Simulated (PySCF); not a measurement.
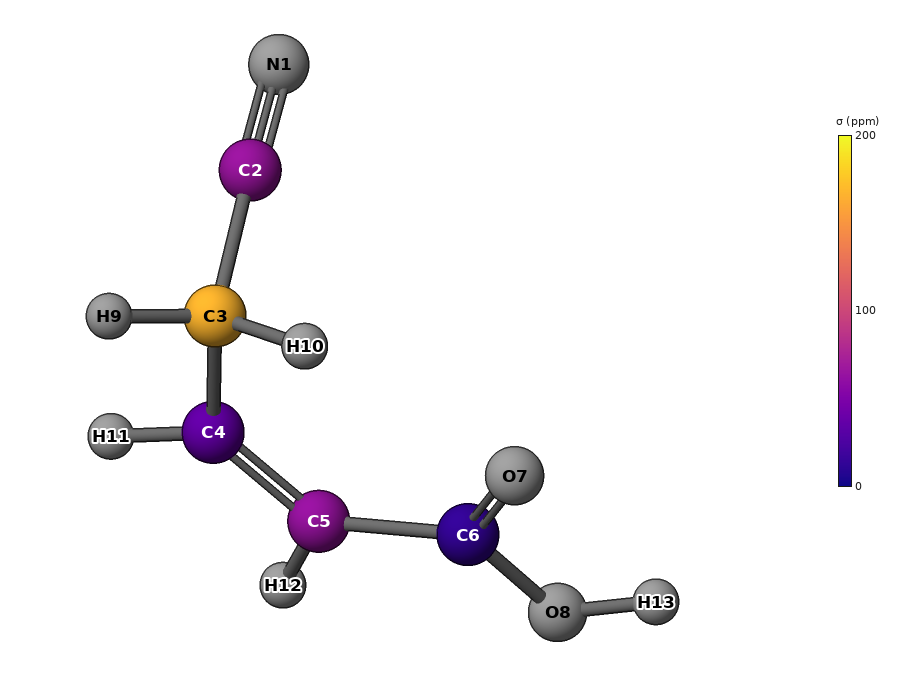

Atoms are coloured by their isotropic NMR shieldings (C only, the others grey). Geometry: a frame of a GFN2-xTB molecular-dynamics simulation, not a minimum. Method: GIAO PBE0/pcSseg-1 NMR shielding, non-relativistic, gas phase (PySCF 2.14.0).

Give the isotropic NMR shieldings of the C atoms atom by atom.

| atom | σ (ppm) |
| --- | --- |
| C2 | 65.8 |
| C3 | 167.9 |
| C4 | 37.4 |
| C5 | 64.5 |
| C6 | 14.2 |

Timing: the PBE0/pcSseg-1 NMR shielding run behind this (13 atoms in its input) needed 14 s of wall time on one thread of AMD EPYC 7R13, with a peak memory of 0.82 GiB. The host was shared, so the time is rough.
